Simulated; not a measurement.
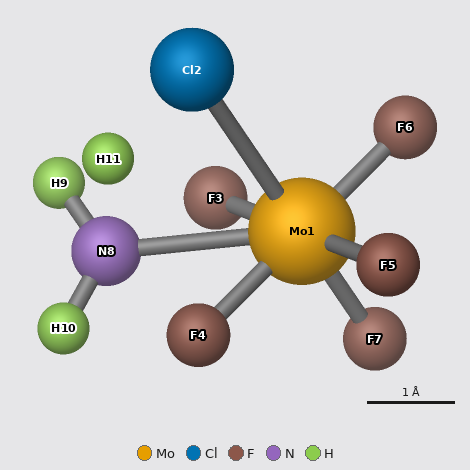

The structure as given in the input (ball-and-stick view, seen at a tilt; atoms are numbered from 1 in the order of the input). Sticks mark near contacts. Bond lengths as drawn: Cl–Mo 2.66 Å, F–Mo 1.77 Å, H–N 1.06 Å and Mo–N 2.30 Å.

## MoNH₃ClF₅: geometry relaxation (part 1 of 2)

System: MoNH₃ClF₅.
Method: RHF/def2-SVP.

The input holds or restrains some coordinates. It belongs to a series of runs on one base structure; here: pulled along the bonds that form and break, towards end A. Figures and captions count atoms from 1; the log counts them from 0 in places.

The input:
```yaml
crystal:
  periodic: [false, false, false]
  atoms:
    - { symbol: Mo, position_ang: [0.0, 0.0, 0.0] }
    - { symbol: Cl, position_ang: [0.0, 0.0, 2.66] }
    - { symbol: F, position_ang: [1.77, 0.0, 0.0] }
    - { symbol: F, position_ang: [0.0, 1.77, 0.0] }
    - { symbol: F, position_ang: [-1.77, 0.0, 0.0] }
    - { symbol: F, position_ang: [0.0, -1.77, 0.0] }
    - { symbol: F, position_ang: [0.0, 0.0, -1.77] }
    - { symbol: "N", position_ang: [1.5115, 1.5746, 0.7252] }
    - { symbol: H, position_ang: [2.3506, 1.2781, 1.3011] }
    - { symbol: H, position_ang: [1.369, 2.5968, 0.4836] }
    - { symbol: H, position_ang: [1.0445, 1.0881, 1.9233] }
basis:
  gaussian: { orbitals: def2-SVP }
hamiltonian:
  xc: hf
relax:
  f_tol: 0.15
  max_steps: 25
  restrain:
    - { distance: [0, 7], at: 3.2, k: 30.0 }
    - { distance: [10, 1], at: 2.57, k: 30.0 }
    - { distance: [0, 1], at: 2.31, k: 30.0 }
    - { distance: [10, 7], at: 1.06, k: 30.0 }
output:
  orbitals: {}
```

Hardware: 4 threads of Arm Neoverse V2, 24 GiB of memory available, shared host.

Launch command:
```bash
dft run input.yaml --threads 4 --pin off --max-ram 5120MiB --backend cpu --events-out ev --progress --plain --runs-dir out
```

Output:
```
The last accepted step is kept in [file] (removed where the run ends without a failure and the disk answers)
Engine: dft, aarch64-unknown-linux-gnu
Functional definition: HF
  exchange = exact_x
  correlation = 0
1560 factors; integrals over basis functions are off by at most 3.2e-4 eV
mean field evaluation 1: about -29358.1022 eV, gradient 8.6e1 eV
mean field evaluation 2: about -29358.5492 eV, gradient 8.7e1 eV
mean field evaluation 4: about -29371.2421 eV, gradient 3.4e1 eV
mean field evaluation 8: about -29374.0223 eV, gradient 2.5e0 eV
mean field evaluation 16: about -29374.2741 eV, gradient 4.0e-2 eV
mean field evaluation 32: about -29374.0408 eV, gradient 1.3e0 eV
mean field evaluation 64: about -29372.1227 eV, gradient 1.3e0 eV
mean field evaluation 96: about -29372.6502 eV, gradient 3.5e0 eV
mean field evaluation 128: about -29369.2458 eV, gradient 1.4e1 eV
mean field -29374.27410287 eV, -1079.4846626823 hartree, gradient 1.7e-5 eV, S^2 0.000000; 0 other end points of the search recorded, 0 dependent functions left out
the calculation of the forces begins
reference -29374.27410287 eV, -1079.4846626823 hartree; 43, 43 occupied and 105, 105 virtual orbitals, 1560 factors
relax step   1: F+E_penalty+E_count = -29374.27410287 eV  Δ(F+E_penalty+E_count) = +0.000e0 eV  max|allowed force component| = 1.271e1 eV/Å  E_restraint = 27.39412183 eV  max|allowed force component, restraints' pulls added| = 2.946e1 eV/Å  Δτ_max = 0.0000 Å  (222 SCF iters, accepted)
  distance Mo 0 - N 7 = 2.3000 Å
  distance H 10 - Cl 1 = 1.6786 Å
  distance Mo 0 - Cl 1 = 2.6600 Å
  distance H 10 - N 7 = 1.3749 Å
these checks for a lower state are left out or cut short: starts, cluster_reference, orbital_swaps, neighbouring_geometries, increment
1560 factors; integrals over basis functions are off by at most 3.0e-4 eV
mean field evaluation 160: about -29378.1138 eV, gradient 2.7e-5 eV
mean field -29378.11381813 eV, -1079.6257696157 hartree, gradient 2.7e-5 eV, S^2 0.000000; 0 other end points of the search recorded, 0 dependent functions left out
[... from here on the field's lines of each further geometry are left out, up to the last ...]
relax step   2: F+E_penalty+E_count = -29378.11381813 eV  Δ(F+E_penalty+E_count) = -3.840e0 eV  max|allowed force component| = 9.333e0 eV/Å  E_restraint = 12.58060569 eV  max|allowed force component, restraints' pulls added| = 1.834e1 eV/Å  Δτ_max = 0.1952 Å  (77 SCF iters, accepted)
relax step   3: F+E_penalty+E_count = -29380.28683425 eV  Δ(F+E_penalty+E_count) = -2.173e0 eV  max|allowed force component| = 6.110e0 eV/Å  E_restraint = 4.49443216 eV  max|allowed force component, restraints' pulls added| = 9.908e0 eV/Å  Δτ_max = 0.1946 Å  (70 SCF iters, accepted)
relax step   4: F+E_penalty+E_count = -29381.94584640 eV  Δ(F+E_penalty+E_count) = -1.659e0 eV  max|allowed force component| = 4.749e0 eV/Å  E_restraint = 0.99451787 eV  max|allowed force component, restraints' pulls added| = 5.581e0 eV/Å  Δτ_max = 0.1925 Å  (53 SCF iters, accepted)
relax step   5: F+E_penalty+E_count = -29383.15884026 eV  Δ(F+E_penalty+E_count) = -1.213e0 eV  max|allowed force component| = 2.722e0 eV/Å  E_restraint = 0.05823971 eV  max|allowed force component, restraints' pulls added| = 2.003e0 eV/Å  Δτ_max = 0.1949 Å  (48 SCF iters, accepted)
relax step   6: F+E_penalty+E_count = -29383.81643677 eV  Δ(F+E_penalty+E_count) = -6.576e-1 eV  max|allowed force component| = 1.674e0 eV/Å  E_restraint = 0.14463218 eV  max|allowed force component, restraints' pulls added| = 2.862e0 eV/Å  Δτ_max = 0.1929 Å  (53 SCF iters, accepted)
relax step   7: F+E_penalty+E_count = -29383.89949553 eV  Δ(F+E_penalty+E_count) = -8.306e-2 eV  max|allowed force component| = 1.099e0 eV/Å  E_restraint = 0.07634415 eV  max|allowed force component, restraints' pulls added| = 5.130e-1 eV/Å  Δτ_max = 0.2000 Å  (48 SCF iters, accepted)
relax step   8: F+E_penalty+E_count = -29383.90950657 eV  Δ(F+E_penalty+E_count) = -1.001e-2 eV  max|allowed force component| = 1.339e0 eV/Å  E_restraint = 0.04931810 eV  max|allowed force component, restraints' pulls added| = 1.456e-1 eV/Å  Δτ_max = 0.2000 Å  (46 SCF iters, accepted)
relax step   9: F+E_penalty+E_count = -29383.82846995 eV  Δ(F+E_penalty+E_count) = +8.104e-2 eV  max|allowed force component| = 2.288e0 eV/Å  E_restraint = 0.03331951 eV  max|allowed force component, restraints' pulls added| = 1.695e0 eV/Å  Δτ_max = 0.1978 Å  (47 SCF iters, rejected (line search))
relax step  10: F+E_penalty+E_count = -29383.92650574 eV  Δ(F+E_penalty+E_count) = -1.700e-2 eV  max|allowed force component| = 1.111e0 eV/Å  E_restraint = 0.06440694 eV  max|allowed force component, restraints' pulls added| = 3.394e-1 eV/Å  Δτ_max = 0.0942 Å  (47 SCF iters, accepted)
the calculation of the forces begins
reference -29383.92372990 eV, -1079.8392799349 hartree; 43, 43 occupied and 105, 105 virtual orbitals, 1560 factors
relax step  11: F+E_penalty+E_count = -29383.92372990 eV  Δ(F+E_penalty+E_count) = +2.776e-3 eV  max|allowed force component| = 1.141e0 eV/Å  E_restraint = 0.04959581 eV  max|allowed force component, restraints' pulls added| = 5.996e-2 eV/Å  Δτ_max = 0.0921 Å  (47 SCF iters, accepted)
  distance Mo 0 - N 7 = 3.2344 Å
  distance H 10 - Cl 1 = 2.5760 Å
  distance Mo 0 - Cl 1 = 2.2907 Å
  distance H 10 - N 7 = 1.0186 Å
1560 factors; integrals over basis functions are off by at most 5.3e-4 eV
mean field evaluation 256: about -29381.8294 eV, gradient 3.1e1 eV
```

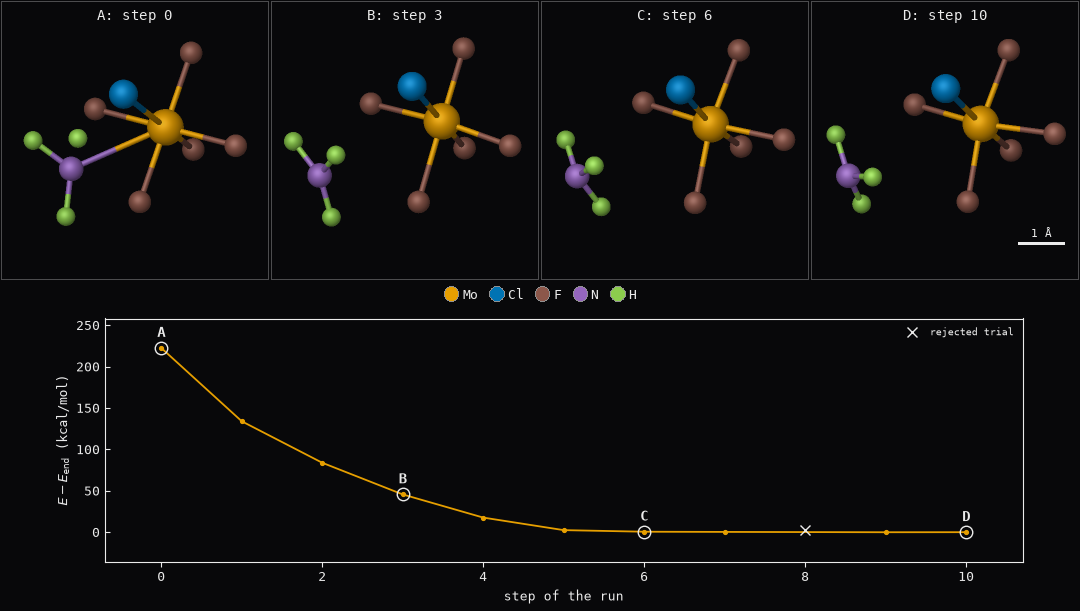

Frames of the restrained relaxation (ball-and-stick view, seen at a tilt) above the curves, on which the letters mark them (the first geometry is step 0 here and step 1 in the log).

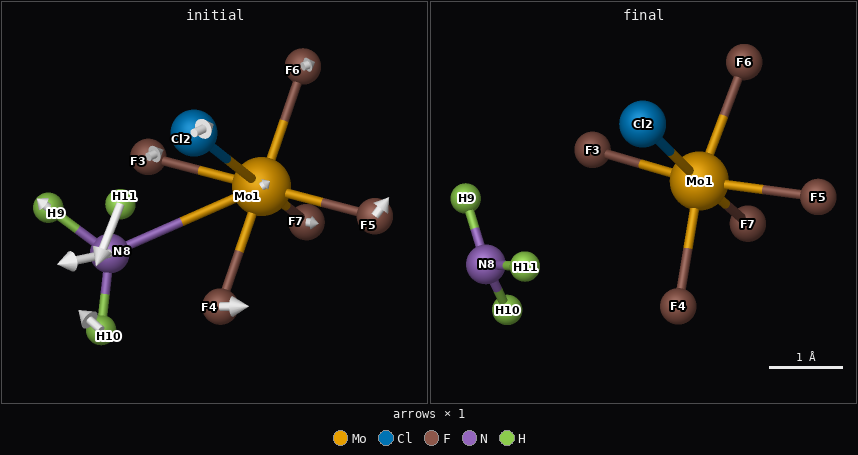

Before (left) and after (right) the restrained relaxation, at one scale (ball-and-stick view, seen at a tilt). The white arrows give the displacements, at true length. Over 10 geometry steps the energy falls by 222.5 kcal/mol. Largest force component: 13 eV/Å at the start, 1.1 eV/Å at the end. The line search rejected the trial step at point 8 (counted from 0) and went back. H11 moves most after the best rigid fit: 0.93 Å. By element the largest moves are H 0.93 Å, N 0.88 Å, Cl 0.46 Å, F 0.42 Å, Mo 0.14 Å. Among the contacts that change: Mo1–N8 2.300 → 3.234 Å, Mo1–Cl2 2.660 → 2.291 Å, N8–H11 1.375 → 1.019 Å, N8–H10 1.060 → 0.995 Å. New bonds form: N8–H11 (1.37 → 1.02 Å). Bonds break: Mo1–N8 (2.30 → 3.23 Å). Among the angles that change: F3–Mo1–F4 90.0° → 102.3°, F3–Mo1–F5 180.0° → 168.7°, F5–Mo1–F6 90.0° → 83.6°. (Atoms are counted from 1 in the order of the input.)

```
mean field -29383.92372990 eV, -1079.8392799349 hartree, gradient 8.1e-6 eV, S^2 0.000000; 1 other end points of the search recorded, 0 dependent functions left out
the calculation of the forces begins
reference -29383.92372990 eV, -1079.8392799349 hartree; 43, 43 occupied and 105, 105 virtual orbitals, 1560 factors
Total energy: -29383.92372990 eV, -1079.8392799349 hartree
Atom 0 at    -0.104976    -0.103979     0.009803 Å, force    -0.588109    -0.772853     0.103588 eV/Å
Atom 1 at    -0.065927    -0.239229     2.296185 Å, force    -0.061414    -0.111061    -0.503645 eV/Å
Atom 2 at     1.672845    -0.202017    -0.204627 Å, force    -0.055458    -0.059958     0.014468 eV/Å
Atom 3 at    -0.397230     1.663496    -0.027715 Å, force    -0.029093     0.023282    -0.004714 eV/Å
Atom 4 at    -1.893003    -0.294359     0.020390 Å, force    -0.021262     0.048217    -0.022614 eV/Å
Atom 5 at    -0.115478    -1.897577    -0.109808 Å, force     0.052521    -0.030999     0.020448 eV/Å
Atom 6 at    -0.183148    -0.041717    -1.793457 Å, force    -0.010306     0.059788    -0.000466 eV/Å
Atom 7 at     1.933068     2.022114     1.346856 Å, force    -0.383845     0.697038     1.141239 eV/Å
Atom 8 at     2.505469     1.212301     1.429446 Å, force     0.002750     0.006567    -0.010816 eV/Å
Atom 9 at     1.827097     2.388819     0.427625 Å, force     0.008324    -0.001197     0.004525 eV/Å
Atom 10 at     1.096883     2.029748     1.928502 Å, force     1.085890     0.141175    -0.742013 eV/Å
Dipole moment:     0.067087     0.026569     0.188144 e Å
```

Trajectory as extended XYZ (Å, eV, eV/Å), 11 frames, from step=1 to step=11:
```
11
Properties=species:S:1:pos:R:3:forces:R:3 step=1 energy=-29374.27410
Mo    0.0000    0.0000    0.0000   -1.0804  -1.2582   3.6354
Cl    0.0000    0.0000    2.6600    0.4211   0.2666  -0.9602
F     1.7700    0.0000    0.0000    5.2246  -7.5268  -4.4772
F     0.0000    1.7700    0.0000   -9.8065   4.9985  -6.3289
F    -1.7700    0.0000    0.0000   -2.0274   0.4307   0.2953
F     0.0000   -1.7700    0.0000    0.4085  -2.2022   0.2146
F     0.0000    0.0000   -1.7700    0.3213   0.3438  -1.8286
N     1.5115    1.5746    0.7252    6.0179   4.9907  12.7135
H     2.3506    1.2781    1.3011    0.2702   0.6447  -2.6836
H     1.3690    2.5968    0.4836    1.0249  -2.1449   1.2913
H     1.0445    1.0881    1.9233   -0.7741   1.4571  -1.8715
```

Timing: the run behind this (11 atoms in its input) took 26 s of wall time on 4 threads of Arm Neoverse V2. The machine was shared, so the time is rough. The program was a development build.
